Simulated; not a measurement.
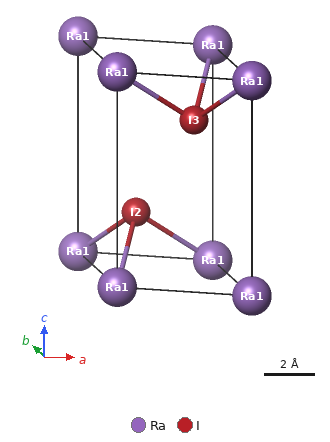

Figure 1. The input geometry of run A (ball-and-stick view of the cell of the calculation, seen slightly off an axis; atoms are numbered from 1 in the order of the input).

## What a change does: single-point calculation on RaI₂

System: RaI₂ (P-3m1, 3 atoms in the cell).
Method of run A: DFT PBEsol, scalar-relativistic, plane waves, PAW, no spin polarisation.

The structure was built on a prototype by a generator; it need not be a known phase. Text and figures count atoms from 1; the logs count them from 0 in places.

**The input, run A**
```yaml
crystal:
  lattice:
    - [5.581716729, 0.0, 0.0]
    - [-2.7908583646, 4.8339084841, 0.0]
    - [0.0, 0.0, 9.0044675535]
  atoms:
    - { symbol: Ra, position: [0.0, 0.0, 0.0] }
    - { symbol: I, position: [0.3333333333, 0.6666666667, 0.252] }
    - { symbol: I, position: [0.6666666667, 0.3333333333, 0.748] }
basis:
  ecutwfc: 600
  ecutrho_ratio: 5
kpoints:
  mp_grid: { grid: [4, 4, 2] }
hamiltonian:
  xc: pbesol
scf:
  occupations: { method: gaussian, width: 0.05 }
output:
  forces: true
  stress: true
  eigenvalues: true
```

Command:
```bash
dft run input.yaml --threads 4 --pin off --max-ram 4096MiB --backend cpu --events-out ev --progress --plain --runs-dir out
```

Hardware: 4 threads of Arm Neoverse N1, 98 GiB of memory available, shared host.

**Output, shortened to warnings, some set-up lines, iterations and results (run A)**
```
Basis set: ecut = 600 eV, 8099 PW (Γ), exchange–correlation on 100×100×162 points (8 copies of the dense FFT grid, shifted against one another)
Symmetry: 12 space group operations
k-points: 8 of 32
Initial density: superposition of atomic densities (chi_scale 0.1, normalization cell, long waves kept (reshape's long-wave potential 0.29 eV rms))
[...]
SCF iter   1: F=—  HF=-30061.402389 eV  |F-HF|=—  |Δ(HF+E_count)|=         —  Δρ=5.56e-2  dr2=3.36e1  ethr=3.10e-3  ⟨swp⟩=14.0  Hψ=1748  notcnv=0
SCF iter   2: F=—  HF=-30054.472424 eV  |F-HF|=—  |Δ(HF+E_count)|=    6.93e0  Δρ=1.34e-2  dr2=9.94e-1  ethr=3.10e-3  ⟨swp⟩=5.6  Hψ=727  notcnv=0  defer=15
SCF iter   3: F=—  HF=-30054.161261 eV  |F-HF|=—  |Δ(HF+E_count)|=   3.11e-1  Δρ=6.94e-3  dr2=2.58e-1  ethr=1.84e-3  ⟨swp⟩=4.2  Hψ=436  notcnv=0  defer=7
SCF iter   4: F=—  HF=-30054.093111 eV  |F-HF|=—  |Δ(HF+E_count)|=   6.82e-2  Δρ=1.74e-3  dr2=1.74e-2  ethr=4.78e-4  ⟨swp⟩=8.1  Hψ=628  notcnv=0  defer=8
SCF iter   5: F=—  HF=-30054.099982 eV  |F-HF|=—  |Δ(HF+E_count)|=   6.87e-3  Δρ=5.45e-4  dr2=1.72e-3  ethr=3.22e-5  ⟨swp⟩=2.0  Hψ=383  notcnv=0
SCF iter   6: F=—  HF=-30054.102452 eV  |F-HF|=—  |Δ(HF+E_count)|=   2.47e-3  Δρ=2.37e-4  dr2=1.86e-4  ethr=3.19e-6  ⟨swp⟩=2.5  Hψ=454  notcnv=0
SCF iter   7: F=—  HF=-30054.102968 eV  |F-HF|=—  |Δ(HF+E_count)|=   5.16e-4  Δρ=8.11e-5  dr2=2.06e-5  ethr=3.45e-7  ⟨swp⟩=2.1  Hψ=433  notcnv=0
SCF iter   8: F=—  HF=-30054.103048 eV  |F-HF|=—  |Δ(HF+E_count)|=   7.96e-5  Δρ=1.65e-5  dr2=1.19e-6  ethr=3.81e-8  ⟨swp⟩=2.0  Hψ=424  notcnv=0
SCF iter   9: F=—  HF=-30054.103056 eV  |F-HF|=—  |Δ(HF+E_count)|=   8.90e-6  Δρ=4.82e-6  dr2=1.33e-7  ethr=2.20e-9  ⟨swp⟩=2.9  Hψ=431  notcnv=0
SCF iter  10: F=-30054.103057 eV  HF=-30054.103057 eV  |F-HF|=6.17e-8  |Δ(HF+E_count)|=   4.88e-7  Δρ=2.05e-6  dr2=1.79e-8  ethr=1.85e-10  ⟨swp⟩=11.6  Hψ=1575  notcnv=0
SCF 1 converged in 10 iterations: F = -30054.103057 eV  dr2 = 1.79e-8
SCF converged after 10 iterations
Free energy (F): -30054.103057 eV
Harris-Foulkes:  -30054.103057 eV  (|F-HF|=6.17e-8)
Internal energy: -30054.103057 eV  (E = F + TS)
E sigma→0 (E₀):  -30054.103057 eV
Fermi energy:    1.991613 eV
--- Per-component energies (eV) ---
  E_band       = -1632.237489
  E_kinetic    = 697.284270
  E_local      = -9453.467950  (includes V_loc(G=0)·N_el)
  E_nonlocal   = 310.278266
  E_hartree    = 4259.429456
  E_xc         = -844.726554
  E_vxc        = -447.676202  (∫ρ·V_xc dr)
  E_paw        = -20733.661637  (= ΣΔE_a)
  E_vpaw       = -1257.516035  (= ΣTr[D̂ρ^β])
  E_aug_tail   = 0.000208  (compensation charges beyond the density's cutoff)
  E_ewald      = -4290.281614
  E_core_change = 1.042499  (= ΣΔE_core)
  E_smearing   = -0.000000  (= −TS)
  E_closure    = 0.000000  (closes the sum)
  Σ components = -30054.103057   (vs F -30054.103057, Δ=0.00e0)
--- Forces (eV/Å), atoms counted from 1 ---
  atom   1  Ra     0.00000000    -0.00000000     0.00000000
  atom   2  I     -0.00000000     0.00000000    -1.00426729
  atom   3  I      0.00000000    -0.00000000     1.00426729
  max |Σ_I F_I| component: 7.23e-20 eV/Å
--- Stress (GPa, compression-positive) ---
       -2.375295       0.000000      -0.000000
        0.000000      -2.375295       0.000000
       -0.000000       0.000000      -3.074738
  P = ⅓ Tr σ = -2.6084 GPa (-26.084 kbar)
```

The input of run B differs as follows (lines with − go, lines with + come):
```diff
-    - [5.581716729, 0.0, 0.0]
-    - [-2.7908583646, 4.8339084841, 0.0]
-    - [0.0, 0.0, 9.0044675535]
+    - [5.280521662387, 1.077349844672e-10, 0.0]
+    - [-2.640260831287, 4.573065904807, 0.0]
+    - [0.0, 0.0, 9.9482071688]
-    - { symbol: I, position: [0.3333333333, 0.6666666667, 0.252] }
-    - { symbol: I, position: [0.6666666667, 0.3333333333, 0.748] }
+    - { symbol: I, position: [0.3333333333333, 0.6666666666667, 0.1740245893] }
+    - { symbol: I, position: [0.6666666666667, 0.3333333333333, 0.8259754107] }
-  mp_grid: { grid: [4, 4, 2] }
+  mp_grid: { grid: [3, 3, 2] }
+  initial_density: { chi_scale: 0.3 }
+  algorithm: density_mixing
-  eigenvalues: true
```

Predict how the results change.

With the same functional and potentials, run B lies 285.0 meV per atom lower (other lines of the input change too). The pressure goes from −2.61 to 0.00 GPa. The largest force goes from 1.004 to 0.004 eV/Å. The volume per atom goes from 80.98 to 80.08 Å³. The SCF takes 11 iterations against 10. The irreducible k-points go from 8 to 6. The plane waves at Γ go from 8099 to 8019.

**Output, shortened to warnings, some set-up lines, iterations and results (run B)**
```
Basis set: ecut = 600 eV, 8019 PW (Γ), exchange–correlation on 96×96×180 points (8 copies of the dense FFT grid, shifted against one another)
Symmetry: 12 space group operations
k-points: 6 of 18
Initial density: superposition of atomic densities (chi_scale 0.3, normalization cell, long waves kept (reshape's long-wave potential 0.85 eV rms))
[...]
SCF iter   1: F=—  HF=-30199.479712 eV  |F-HF|=—  |Δ(HF+E_count)|=         —  Δρ=4.51e-1  dr2=1.28e3  ethr=3.10e-3  ⟨swp⟩=16.8  Hψ=1726  notcnv=0
SCF iter   2: F=—  HF=-30094.300477 eV  |F-HF|=—  |Δ(HF+E_count)|=    1.05e2  Δρ=2.84e-1  dr2=1.61e2  ethr=3.10e-3  ⟨swp⟩=16.3  Hψ=1575  notcnv=0  defer=4
SCF iter   3: F=—  HF=-30057.361045 eV  |F-HF|=—  |Δ(HF+E_count)|=    3.69e1  Δρ=1.39e-1  dr2=2.12e1  ethr=3.10e-3  ⟨swp⟩=12.7  Hψ=1138  notcnv=0  defer=3
SCF iter   4: F=—  HF=-30056.368752 eV  |F-HF|=—  |Δ(HF+E_count)|=   9.92e-1  Δρ=4.37e-2  dr2=4.37e0  ethr=3.10e-3  ⟨swp⟩=7.5  Hψ=611  notcnv=0  defer=1
SCF iter   5: F=—  HF=-30055.754391 eV  |F-HF|=—  |Δ(HF+E_count)|=   6.14e-1  Δρ=2.03e-2  dr2=1.69e0  ethr=3.10e-3  ⟨swp⟩=6.7  Hψ=531  notcnv=0
SCF iter   6: F=—  HF=-30055.126160 eV  |F-HF|=—  |Δ(HF+E_count)|=   6.28e-1  Δρ=8.30e-3  dr2=3.44e-1  ethr=3.10e-3  ⟨swp⟩=4.3  Hψ=366  notcnv=0
SCF iter   7: F=—  HF=-30054.974744 eV  |F-HF|=—  |Δ(HF+E_count)|=   1.51e-1  Δρ=2.50e-3  dr2=3.62e-2  ethr=6.37e-4  ⟨swp⟩=7.0  Hψ=438  notcnv=0
SCF iter   8: F=—  HF=-30054.959401 eV  |F-HF|=—  |Δ(HF+E_count)|=   1.53e-2  Δρ=7.31e-4  dr2=2.77e-3  ethr=6.70e-5  ⟨swp⟩=4.2  Hψ=325  notcnv=0
SCF iter   9: F=—  HF=-30054.958096 eV  |F-HF|=—  |Δ(HF+E_count)|=   1.31e-3  Δρ=6.16e-5  dr2=1.56e-5  ethr=5.13e-6  ⟨swp⟩=2.8  Hψ=287  notcnv=0
SCF iter  10: F=—  HF=-30054.958064 eV  |F-HF|=—  |Δ(HF+E_count)|=   3.18e-5  Δρ=1.16e-5  dr2=6.98e-7  ethr=2.89e-8  ⟨swp⟩=3.7  Hψ=410  notcnv=0
SCF iter  11: F=-30054.958065 eV  HF=-30054.958065 eV  |F-HF|=3.59e-8  |Δ(HF+E_count)|=   4.82e-7  Δρ=4.04e-6  dr2=7.15e-8  ethr=1.85e-10  ⟨swp⟩=6.5  Hψ=816  notcnv=0
SCF 1 converged in 11 iterations: F = -30054.958065 eV  dr2 = 7.15e-8
SCF converged after 11 iterations
Free energy (F): -30054.958065 eV
Harris-Foulkes:  -30054.958065 eV  (|F-HF|=3.59e-8)
Internal energy: -30054.958065 eV  (E = F + TS)
E sigma→0 (E₀):  -30054.958065 eV
Fermi energy:    2.209038 eV
--- Per-component energies (eV) ---
  E_band       = -1627.961506
  E_kinetic    = 703.656944
  E_local      = -11828.563723  (includes V_loc(G=0)·N_el)
  E_nonlocal   = 311.711357
  E_hartree    = 5448.082863
  E_xc         = -847.939988
  E_vxc        = -452.006613  (∫ρ·V_xc dr)
  E_paw        = -20734.550738  (= ΣΔE_a)
  E_vpaw       = -1258.918559  (= ΣTr[D̂ρ^β])
  E_aug_tail   = 0.000210  (compensation charges beyond the density's cutoff)
  E_ewald      = -3108.397489
  E_core_change = 1.042499  (= ΣΔE_core)
  E_smearing   = -0.000000  (= −TS)
  E_closure    = -0.000000  (closes the sum)
  Σ components = -30054.958065   (vs F -30054.958065, Δ=0.00e0)
--- Forces (eV/Å), atoms counted from 1 ---
  atom   1  Ra    -0.00000000    -0.00000000    -0.00000000
  atom   2  I      0.00000000     0.00000000     0.00401934
  atom   3  I      0.00000000    -0.00000000    -0.00401934
  max |Σ_I F_I| component: 5.78e-19 eV/Å
--- Stress (GPa, compression-positive) ---
        0.000193      -0.000000       0.000000
       -0.000000       0.000193      -0.000000
        0.000000      -0.000000       0.001221
  P = ⅓ Tr σ = 0.0005 GPa (0.005 kbar)
```

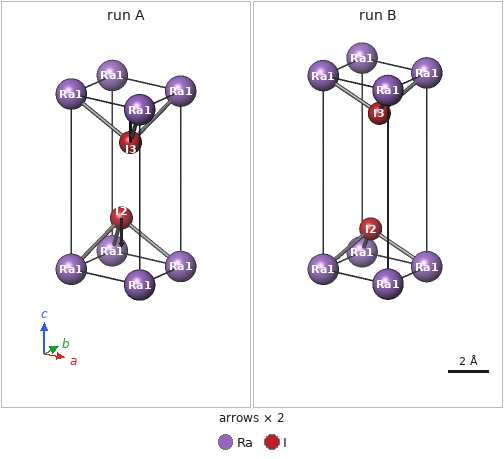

Figure 2. The two input geometries at one scale (ball-and-stick view of the cell of the calculation, seen slightly off an axis). The black arrows on the first give the shifts of the atoms relative to the cell, with their mean removed, magnified 2 times. The largest moves relative to the cell, 0.78 Å, are those of I2 and I3. Ra stays in place. (The mean shift of all atoms is removed.) The drawn cell changes as follows: a = b 5.582 → 5.281 Å (−5.4 %), c 9.004 → 9.948 Å (+10.5 %); the volume changes by −1.1 %. Among the contacts that change: Ra1–I2 3.941 → 3.506 Å.

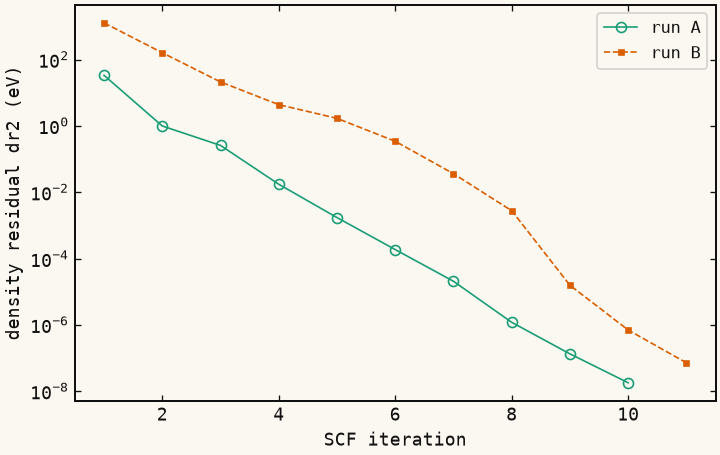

Figure 3. Convergence of the two runs: density residual dr2 against the SCF iteration. Run A takes 10 iterations in all, and run B takes 11.

**The two runs side by side**

```tsv
quantity	run A	run B
outcome	converged	converged
free energy per atom (eV)	−10018.0344	−10018.3194
gap on the mesh (eV)	3.21	–
pressure (GPa)	−2.61	0.00
volume per atom (Å³)	80.98	80.08
largest force (eV/Å)	1.004	0.004
SCF iterations	10	11
irreducible k-points	8	6
plane waves at Γ	8099	8019
wall time (shared host)	6.7 s	6.6 s
```

For both runs: Spin–orbit coupling is left out, which matters for Ra. For run B: These settings are looser than, or depart from, a standard set-up, so the numbers are not reference values for this system.
